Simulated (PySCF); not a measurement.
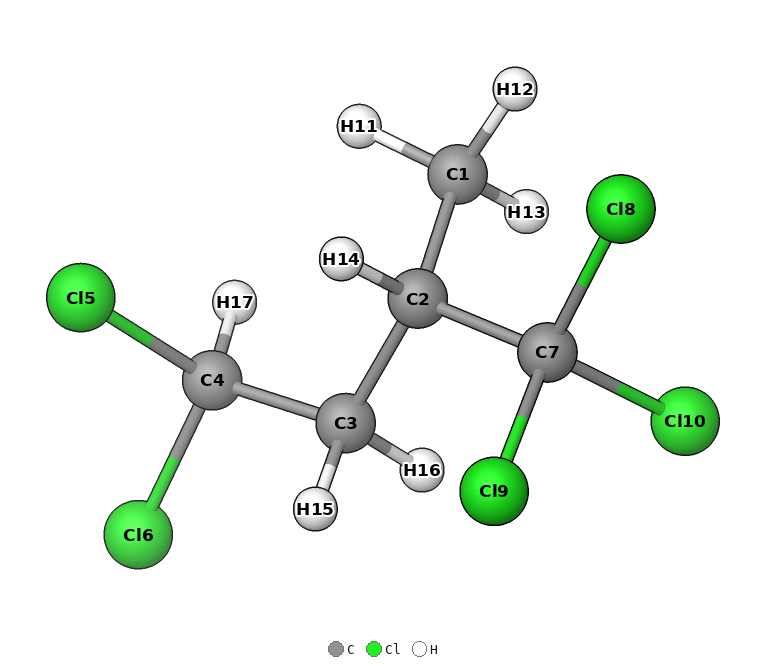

The geometry was computed by an optimisation with PBE0-D3(BJ)/def2-SVP. No frequency run is at hand to confirm it as a minimum. Electric field gradients from the ground-state density, PBE0/pcSseg-1 in chloroform (IEF-PCM) (PySCF 2.14.0), non-relativistic apart from any core potentials.

Give the largest field-gradient component, the quadrupole coupling constant and the asymmetry for 35Cl at Cl5 (Q = −81.7 mb), 35Cl at Cl6 (Q = −81.7 mb), 35Cl at Cl8 (Q = −81.7 mb), 35Cl at Cl9 (Q = −81.7 mb), 35Cl at Cl10 (Q = −81.7 mb), 2H at H11 (Q = 2.86 mb), 2H at H12 (Q = 2.86 mb), 2H at H13 (Q = 2.86 mb), 2H at H14 (Q = 2.86 mb).

```json
{"atom": "Cl5", "V_zz (a.u.)": "3.961", "e²qQ/h (MHz)": "−76.0", "η": "0.05"}
{"atom": "Cl6", "V_zz (a.u.)": "4.054", "e²qQ/h (MHz)": "−77.8", "η": "0.05"}
{"atom": "Cl8", "V_zz (a.u.)": "4.294", "e²qQ/h (MHz)": "−82.4", "η": "0.01"}
{"atom": "Cl9", "V_zz (a.u.)": "4.277", "e²qQ/h (MHz)": "−82.1", "η": "0.01"}
{"atom": "Cl10", "V_zz (a.u.)": "4.222", "e²qQ/h (MHz)": "−81.1", "η": "0.01"}
{"atom": "H11", "V_zz (a.u.)": "0.291", "e²qQ/h (MHz)": "0.195", "η": "0.03"}
{"atom": "H12", "V_zz (a.u.)": "0.291", "e²qQ/h (MHz)": "0.196", "η": "0.04"}
{"atom": "H13", "V_zz (a.u.)": "0.288", "e²qQ/h (MHz)": "0.194", "η": "0.03"}
{"atom": "H14", "V_zz (a.u.)": "0.271", "e²qQ/h (MHz)": "0.182", "η": "0.04"}
```

The PBE0/pcSseg-1 NMR shielding run behind this (17 atoms in its input) took 47 s of wall time on one thread of Arm Neoverse V2, with a peak memory of 1.4 GiB. The host was shared with other jobs, which can slow a run.
